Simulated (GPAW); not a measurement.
# Ti K-edge XANES of rock-salt (TiN)₁₋ₓ(TiC)ₓ at x = 0.5, part 2 of 3

Aim: the Ti K edge in rock-salt (TiN)₁₋ₓ(TiC)ₓ at x = 0.5, one member of a composition series.

GPAW 26.7.0; X-ray absorption from dipole matrix elements to empty bands, plane-wave PAW LDA.

So far. Step 3 (The field without a hole): The mesh shows no gap, so the system is treated as a metal and the core electron is put at the Fermi level (neutral cell).

## Step 5: Spectrum with XCH, Ti atom 1

The holes are 6.1 Å apart. In GPAW the data set carries the hole's charge, so charge=0 means a charged cell and charge=-1 a neutral one. The excited electron is kept in the cell, where it fills the lowest empty states and screens the hole. After the field has converged, empty bands are computed with the density fixed and the dipole matrix elements are summed.

The absorber has 3 C at 2.14 Å and 3 N at 2.14 Å (octahedral).

xas.py

```python
import numpy as np
from ase import Atoms
from ase.parallel import parprint, paropen
from gpaw import GPAW, PW, FermiDirac, Mixer, MixerDif, setup_paths
from gpaw.test import gen
setup_paths.insert(0, '.')
gen('Ti', name='fch1s', xcname='LDA', corehole=(1, 0, 1), write_xml=True)
from gpaw.mpi import world
world.barrier()

atoms = Atoms('TiCTiCTiCTiNTiCTiNTiNTiN',
    cell=[[0, 4.284, 4.284],
     [4.284, 0, 4.284],
     [4.284, 4.284, 0]],
    scaled_positions=[[0.9983196, 0.0008092, 0.0014806],
     [0.7494623, 0.2502654, 0.2510039],
     [0.9991693, 0.0018112, 0.500575],
     [0.749416, 0.2502006, 0.7508558],
     [0.998853, 0.4995792, 0.0022434],
     [0.7495167, 0.7503741, 0.2506277],
     [0.9986559, 0.5002009, 0.5002674],
     [0.7494984, 0.7503608, 0.7508232],
     [0.5002203, 0.0002671, 0.0013849],
     [0.2494663, 0.2503439, 0.2507593],
     [0.4998969, 0.0010299, 0.4993659],
     [0.249522, 0.2503943, 0.7507781],
     [0.4998275, 0.4985305, 0.0012247],
     [0.249493, 0.7502767, 0.2509708],
     [0.50083, 0.4996907, 0.5004204],
     [0.2493748, 0.7502753, 0.7509059]],
    pbc=True)
atoms.calc = calc = GPAW(legacy_gpaw=True, mode=PW(500, force_complex_dtype=True), xc='LDA', setups={0: 'fch1s'},
    kpts={'size': (5, 5, 5), 'gamma': True}, occupations=FermiDirac(0.1),
    charge=-1, mixer=Mixer(0.1, 5, 50), maxiter=150,
    convergence={'density': 0.0001, 'eigenstates': 1e-6}, txt='scf.txt')
energy = atoms.get_potential_energy() + calc.get_reference_energy()
ef = calc.get_fermi_level()
out = dict(energy=energy, fermi=ef, forces=atoms.get_forces().tolist())
parprint(f'all-electron energy {energy:.4f} eV, Fermi level {ef:.4f} eV')
ev = np.array([[calc.get_eigenvalues(k, s) for k in range(len(calc.get_ibz_k_points()))] for s in range(calc.get_number_of_spins())])
out['homo'], out['lumo'], out['counts'] = ev[ev < ef].max(), ev[ev > ef].min(), sorted(set((ev < ef).sum((0, 2)).tolist()))
out['filled'] = (ev[:, 0] < ef).sum(1).tolist()

from ase.units import Ha
from gpaw.xas import dipole_matrix_elements
nb = int(calc.get_number_of_electrons() / 2) + 122
top, nb = nb, nb + 8 + nb // 12
nscf = calc.fixed_density(kpts={'size': (6, 6, 6), 'gamma': True}, nbands=nb,
    convergence={'bands': top, 'eigenstates': 5e-3}, maxiter=60, txt='nscf.txt')
cell = atoms.cell.array
ops = [cell.T @ U.T @ np.linalg.inv(cell.T) for U in nscf.wfs.kd.symmetry.op_scc]
E = np.arange(-6, 30, 0.1)
fwhm = np.interp(E, [4, 25], [0.94, 3.5])
Y, X, zero, highest = 0, 0, 1e9, 1e9
for spin in range(nscf.get_number_of_spins()):
    wfs = nscf.wfs
    mine = wfs.bd.get_slice()  # this rank's bands
    A = dipole_matrix_elements(wfs.setups[0])
    eps = np.zeros((wfs.kd.nibzkpts, nb))
    d = np.zeros((3, A.shape[1], wfs.kd.nibzkpts, nb), complex)
    for kpt in wfs.kpt_u:
        if kpt.s == spin and 0 in kpt.P_ani:
            eps[kpt.k, mine] = kpt.eps_n * Ha
            d[:, :, kpt.k, mine] = (kpt.weight * wfs.nspins / 2) ** 0.5 * np.inner(A, kpt.P_ani[0])
    world.sum(eps)
    world.sum(d)
    T = np.einsum('amkn,bmkn->abkn', d, d.conj()).real
    T = sum(np.einsum('ai,ijkn,bj->abkn', R, T, R) for R in ops) / len(ops)
    empty = eps > ef
    zero, highest = min(zero, eps[empty].min()), min(highest, eps[:, top - 1].min())
    lines = [(eps, T, empty)] if spin == 0 else lines + [(eps, T, empty)]
for eps, T, empty in lines:
    f = np.einsum('aakn->akn', T).reshape(3, -1)
    x = eps.ravel() - zero
    w = np.interp(x, E, fwhm) / 2.35482
    g = np.exp(-0.5 * ((E[:, None] - x) / w) ** 2) / (w * (2 * np.pi) ** 0.5)
    Y = Y + (f * empty.ravel()) @ g.T
    X = X + (f * ~empty.ravel()) @ g.T
out.update(E=E.round(2).tolist(), xas=Y.tolist(), xes=X.tolist(), zero=zero, valid=highest - zero, nk=len(eps), nb=nb)
for i in range(0, len(E), 10):
    parprint(f'{E[i]:7.2f}', *(f'{v:10.3e}' for v in Y[:, i]))
import json
with paropen('out.json', 'w') as f:
    json.dump(out, f)
```

Run with:

```
> OMP_NUM_THREADS=1 mpirun -n 4 gpaw python xas.py
```

Numbers of over 12 decimals in the logs are rounded to 6 here.

The program printed:

```text
Input parameters:
  charge: -1
  convergence: {density: 0.0001,
                eigenstates: 1e-06}
  kpts: {gamma: True,
         size: (5, 5, 5)}
  maxiter: 150
  mixer: {backend: pulay,
          beta: 0.1,
          method: separate,
          nmaxold: 5,
          weight: 50}
  mode: {ecut: 500.0,
         force_complex_dtype: True,
         name: pw}
  occupations: {fixmagmom: False,
                name: fermi-dirac,
                width: 0.1}
  setups: {0: fch1s}

Initialize ...

[... PAW data sets ...]

Reference energy: -190367.961058  # eV

Spin-paired calculation

[... convergence settings ...]
Symmetries present (total): 1
  [... symmetry matrices ...]

125 k-points: 5 x 5 x 5 Monkhorst-Pack grid
63 k-points in the irreducible part of the Brillouin zone
       k-points in crystal coordinates                weights
   0:     0.00000000    0.00000000    0.00000000          1/125
   1:     0.00000000    0.00000000    0.20000000          2/125
   2:     0.00000000    0.00000000    0.40000000          2/125
   3:     0.00000000    0.20000000   -0.40000000          2/125
   4:     0.00000000    0.20000000   -0.20000000          2/125
   5:     0.00000000    0.20000000    0.00000000          2/125
   6:     0.00000000    0.20000000    0.20000000          2/125
   7:     0.00000000    0.20000000    0.40000000          2/125
   8:     0.00000000    0.40000000   -0.40000000          2/125
   9:     0.00000000    0.40000000   -0.20000000          2/125
          ...
  62:     0.40000000    0.40000000    0.40000000          2/125

Wave functions: Plane wave expansion
  Cutoff energy: 500.000 eV
  Number of coefficients (min, max): 3963, 4015
  Pulay-stress correction: 0.000000 eV/Ang^3 (de/decut=0.000000)
  Using FFTW library
  Wavefunction extrapolation:
    Improved wavefunction reuse through dual PAW basis

Occupation numbers: Fermi-Dirac:
  width: 0.1000  # eV

Eigensolver
   Davidson(niter=2)

Densities:
  Coarse grid: 32*32*32 grid
  Fine grid: 64*64*64 grid
  Total Charge: 0.000000

Density mixing:
  Method: separate
  Backend: pulay
  Linear mixing parameter: 0.1
  old densities: 5
  Width of damping distribution: 1.1
  Damping of long wavelength oscillations: 50

[... Hamiltonian set-up ...]
Number of atoms: 16
Number of atomic orbitals: 136
Number of bands in calculation: 84
Number of valence electrons: 133
Bands to converge: occupied

... initialized

Initializing position-dependent things.

Density initialized from atomic densities
Creating initial wave functions:
  84 bands from LCAO basis set

                    Ti    N
              Ti   C
               Ti   C
                   Ti
        Ti    C          N
             Ti   N
              Ti   N
       Ti    C

Atomic positions and initial magnetic moments

Positions:
   0 Ti     0.009810    4.283144    4.280268    ( 0.0000,  0.0000,  0.0000)
   1 C      2.147438    4.285997    4.282833    ( 0.0000,  0.0000,  0.0000)
   2 Ti     2.152222    6.424905    4.288200    ( 0.0000,  0.0000,  0.0000)
   3 C      4.288526    6.427164    4.282358    ( 0.0000,  0.0000,  0.0000)
   4 Ti     2.149808    4.288697    6.419284    ( 0.0000,  0.0000,  0.0000)
   5 C      4.288292    4.284619    6.425532    ( 0.0000,  0.0000,  0.0000)
   6 Ti     4.286006    6.421387    6.421103    ( 0.0000,  0.0000,  0.0000)
[...]
13 N      4.289344    2.143987    4.283013    ( 0.0000,  0.0000,  0.0000)
  14 Ti     4.284476    4.289357    4.286231    ( 0.0000,  0.0000,  0.0000)
  15 N      6.431060    4.285203    4.282501    ( 0.0000,  0.0000,  0.0000)

Unit cell:
           periodic     x           y           z      points  spacing
  1. axis:    yes    0.000000    4.284000    4.284000    32     0.1546
  2. axis:    yes    4.284000    0.000000    4.284000    32     0.1546
  3. axis:    yes    4.284000    4.284000    0.000000    32     0.1546

  Lengths:   6.058491   6.058491   6.058491
  Angles:   60.000000  60.000000  60.000000

Effective grid spacing dv^(1/3) = 0.1687

iter:   1  -202.068815
iter:   2  -177.673299   -0.11  -0.90
iter:   3  -172.201589   -0.29  -1.07
iter:   4  -169.806882   +0.17  -1.19
iter:   5  -170.828647   -0.32  -1.50
iter:   6  -172.641020   -0.58  -1.62
iter:   7  -171.004007   -0.87  -1.56
iter:   8  -171.712831   -0.90  -1.72
iter:   9  -170.507642   -1.52  -1.65
iter:  10  -170.071843   -2.28  -1.87
iter:  11  -169.887174   -1.83  -2.05
iter:  12  -169.894806   -2.37  -2.53
iter:  13  -169.912768c  -2.96  -2.57
iter:  14  -169.905195c  -3.41  -2.45
iter:  15  -169.896915c  -3.44  -2.53
iter:  16  -169.892747c  -3.12  -2.62
iter:  17  -169.891757c  -3.55  -2.87
iter:  18  -169.891566c  -3.47  -3.12
iter:  19  -169.891679c  -4.14  -3.53
iter:  20  -169.891680c  -4.62  -3.90
iter:  21  -169.891704c  -5.12  -3.98
iter:  22  -169.891681c  -5.62  -4.00c
iter:  23  -169.891685c  -5.96  -4.08c
iter:  24  -169.891678c  -6.04c -4.17c

Converged after 24 iterations.

Dipole moment: (-1.071640, -0.143619, 0.124411) |e|*Ang

Energy contributions relative to reference atoms: (reference = -190367.961058)

Kinetic:       +118.472306
Potential:     -128.174760
External:        +0.000000
XC:            -159.413062
Entropy (-ST):   -0.211367
Local:           -0.670478
SIC:             +0.000000
--------------------------
Free energy:   -169.997361
Extrapolated:  -169.891678

Showing only first 2 kpts
 Kpt  Band  Eigenvalues  Occupancy
  0    64     10.63530    1.94226
  0    65     10.67055    1.91885
  0    66     10.67278    1.91710
  0    67     10.69620    1.89635

  1    64      9.82779    1.99998
  1    65      9.86078    1.99997
  1    66      9.89308    1.99996
[...]
Fermi level: 10.98687

No gap
No difference between direct/indirect transitions

Forces in eV/Ang:
  0 Ti    0.42766   -0.44793   -0.44424
  1 C    -0.35706   -0.01891   -0.01143
  2 Ti   -0.06836    0.05128   -0.02380
  3 C     0.01707    0.35298    0.00044
  4 Ti   -0.05429   -0.00489    0.07503
  5 C     0.01998    0.00306    0.33851
  6 Ti    0.00623    0.07198    0.06580
[...]
13 N    -0.00030   -0.12245   -0.01104
 14 Ti   -0.13290    0.12731    0.13822
 15 N     0.11220   -0.00156   -0.00075
Scalar-relativistic atomic LDA calculation for Ti (Titanium, Z=22)
Core hole in 1s state (1s occupation: 1.0)
600 radial gridpoints.
|------------------------------------------------|
|------------------------------------------------|
[... the atom generator's iteration count ...]

Energy contributions:
-------------------------
Kinetic:     +672.671614
XC:           -34.028348
Potential:  -1307.172598
-------------------------
Total:       -668.529332

state      eigenvalue         ekin         rmax
-----------------------------------------------
1s^1.0 :  -187.828620   240.500426        0.045
2s^2.0 :   -22.002726    43.832967        0.262
2p^6.0 :   -18.989232    43.629197        0.209
3s^2.0 :    -2.983269     9.467322        0.829
3p^6.0 :    -2.108060     8.391345        0.840
3d^2.0 :    -0.666650     5.344221        0.850
4s^2.0 :    -0.460559     1.379460        2.509
4p^0.0 :    -0.300118     0.992184        2.957
-----------------------------------------------
(units: Bohr and Hartree)

Generating PAW setup
Kinetic energy of the core from tauc = 593.006444694578
Cutoffs:
rc(s)=2.400
rc(p)=2.000
rc(d)=2.000
rc(vbar)=1.800
rc(comp)=2.300
rc(nct)=2.400

Kinetic energy of the core states: 589.941539
Charge: 1.0
Core electrons: 9.0
Valence electrons: 12.0
Pseudo-core charge: 0.000000
Shape function alpha=1.890
Pseudo-electron charge 5.350237
state    eigenvalue         norm
--------------------------------
3s(2) :    -2.983269     0.223229
4s(2) :    -0.460559     1.020774
3p(6) :    -2.108060     0.336604
4p(0) :    -0.300118     0.967107
3d(2) :    -0.666650     0.421304
*d    :     0.333350
--------------------------------

Diagonalizing with gridspacing h=0.050

state   all-electron     PAW
-------------------------------
3s:      -2.983269    -2.983558
3p:      -2.108060    -2.108705
3d:      -0.666650    -0.667242
*f:                   -0.026873
-------------------------------
all-electron energy -190537.8527 eV, Fermi level 10.9869 eV
[...]
27.00  4.920e-07  4.923e-07  4.923e-07
  28.00  5.839e-07  5.843e-07  5.842e-07
  29.00  6.235e-07  6.239e-07  6.238e-07
```

The job ended after 13 min (4 MPI ranks of Arm Neoverse V1, shared host; peak memory 1.1 GiB).

The Ti K spectrum, Ti atom 1, excited-electron core hole (neutral cell) (energy from the lowest empty level; intensity scaled to a mean of 1 over the first 20 eV):

| E (eV) | intensity |
| --- | --- |
| -2.0 | 0.00 |
| -0.5 | 0.01 |
| 1.0 | 0.06 |
| 2.5 | 0.23 |
| 4.0 | 0.35 |
| 5.5 | 0.48 |
| 7.0 | 0.12 |
| 8.5 | 0.56 |
| 10.0 | 0.83 |
| 11.5 | 0.99 |
| 13.0 | 1.58 |
| 14.5 | 1.73 |
| 16.0 | 2.08 |
| 17.5 | 2.41 |
| 19.0 | 1.69 |
| 20.5 | 1.17 |
| 22.0 | 0.96 |
| 23.5 | 0.82 |
| 25.0 | 0.80 |
| 26.5 | 0.99 |
| 28.0 | 1.30 |
| 29.5 | 1.38 |

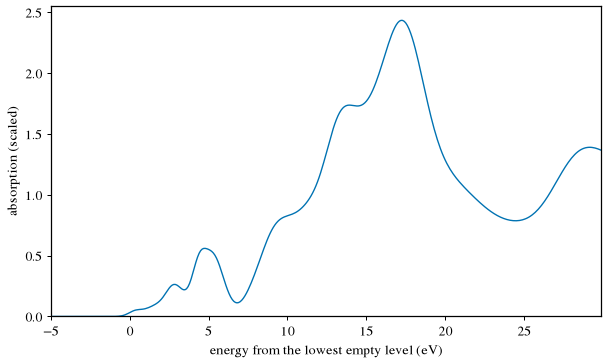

The Ti K edge, Ti atom 1, excited-electron core hole (neutral cell): main maxima at 4.7 and 17.2 eV.

Main maxima below 29 eV (height): 4.7 eV (0.56) and 17.2 eV (2.43). A K edge sees empty p states. The first eV above the zero hold little dipole weight, as the lowest empty bands are of d character; the main edge, of 4p character, rises through 0.6 near 9 eV above the zero.

The total-energy difference is 4970.32 eV. One term is added: -22.68 eV, since the hole is spin-paired here and a spin-polarised one costs that much less in the free atom (computed apart). The photon energy is then 4947.64 eV. The tabulated edge of the element is 4966 eV. The functional leaves an error in such absolute values: in the free atom LDA prices this hole 13.2 eV below PBE (computed apart), and PBE is itself good to a few eV.

## Step 6: Cell without a hole, the energy reference

The absorbing element, whose data set is made anew, changes for the next run, so it gets a reference energy of its own.

scf.py

```python
import numpy as np
from ase import Atoms
from ase.parallel import parprint, paropen
from gpaw import GPAW, PW, FermiDirac, Mixer, MixerDif, setup_paths
from gpaw.test import gen
setup_paths.insert(0, '.')
gen('N', name='nch1s', xcname='LDA', corehole=(1, 0, 0), write_xml=True)
from gpaw.mpi import world
world.barrier()

atoms = Atoms('TiCTiCTiCTiNTiCTiNTiNTiN',
    cell=[[0, 4.284, 4.284],
     [4.284, 0, 4.284],
     [4.284, 4.284, 0]],
    scaled_positions=[[0.9983196, 0.0008092, 0.0014806],
     [0.7494623, 0.2502654, 0.2510039],
     [0.9991693, 0.0018112, 0.500575],
     [0.749416, 0.2502006, 0.7508558],
     [0.998853, 0.4995792, 0.0022434],
     [0.7495167, 0.7503741, 0.2506277],
     [0.9986559, 0.5002009, 0.5002674],
     [0.7494984, 0.7503608, 0.7508232],
     [0.5002203, 0.0002671, 0.0013849],
     [0.2494663, 0.2503439, 0.2507593],
     [0.4998969, 0.0010299, 0.4993659],
     [0.249522, 0.2503943, 0.7507781],
     [0.4998275, 0.4985305, 0.0012247],
     [0.249493, 0.7502767, 0.2509708],
     [0.50083, 0.4996907, 0.5004204],
     [0.2493748, 0.7502753, 0.7509059]],
    pbc=True)
atoms.calc = calc = GPAW(legacy_gpaw=True, mode=PW(500, force_complex_dtype=True), xc='LDA', setups={7: 'nch1s'},
    kpts={'size': (5, 5, 5), 'gamma': True}, occupations=FermiDirac(0.1),
    charge=0, mixer=Mixer(0.1, 5, 50), maxiter=150,
    convergence={'density': 0.0001, 'eigenstates': 1e-6}, txt='scf.txt')
energy = atoms.get_potential_energy() + calc.get_reference_energy()
ef = calc.get_fermi_level()
out = dict(energy=energy, fermi=ef, forces=atoms.get_forces().tolist())
parprint(f'all-electron energy {energy:.4f} eV, Fermi level {ef:.4f} eV')
ev = np.array([[calc.get_eigenvalues(k, s) for k in range(len(calc.get_ibz_k_points()))] for s in range(calc.get_number_of_spins())])
out['homo'], out['lumo'], out['counts'] = ev[ev < ef].max(), ev[ev > ef].min(), sorted(set((ev < ef).sum((0, 2)).tolist()))
out['filled'] = (ev[:, 0] < ef).sum(1).tolist()
import json
with paropen('out.json', 'w') as f:
    json.dump(out, f)
```

Run with:

```
> OMP_NUM_THREADS=1 mpirun -n 4 gpaw python scf.py
```

The program printed:

```text
Input parameters:
  convergence: {density: 0.0001,
                eigenstates: 1e-06}
  kpts: {gamma: True,
         size: (5, 5, 5)}
  maxiter: 150
  mixer: {backend: pulay,
          beta: 0.1,
          method: separate,
          nmaxold: 5,
          weight: 50}
  mode: {ecut: 500.0,
         force_complex_dtype: True,
         name: pw}
  occupations: {fixmagmom: False,
                name: fermi-dirac,
[...]
2s(2) :    -0.676924     1.071713
*s    :     0.323076
2p(3) :    -0.265967     0.952074
*p    :     0.734033
*d    :     0.000000
--------------------------------

Diagonalizing with gridspacing h=0.050

state   all-electron     PAW
-------------------------------
2s:      -0.676924    -0.677975
2p:      -0.265967    -0.268121
*d:                    0.048644
*f:                    0.076426
-------------------------------
all-electron energy -195508.1703 eV, Fermi level 11.0618 eV
[key lines of the parts left out:]
Converged after 20 iterations.
Dipole moment: (-1.077504, -0.149268, 0.121796) |e|*Ang
Free energy:   -157.953646
Fermi level: 11.06181
```

Wall time 3.9 min (4 MPI ranks); peak memory 0.46 GiB.

Reference energy: -195508.170 eV with the cores included.

[end of part 2 of 3]

[Banner, clock and machine lines of the logs are left out without a mark of their own.]

[Logs are printed without paths, hosts, clocks, repeated set-up lines and the standing remarks that a program may print on its own settings, such as how far it seeks lower states.]

[Hosts, paths, dates, database ids (printed as entryN), source tags and the programs' standing remarks are cut or masked in the printed files.]

[Lists of maxima count a maximum above −3 eV only where it reaches 4 % of the highest in the window and stands out from its surroundings by 2 % of it (1.5 % where it reaches 55 %); shoulders and weaker maxima are passed over, and of the rest the first, up to two pre-edge ones and the few strongest are named.]
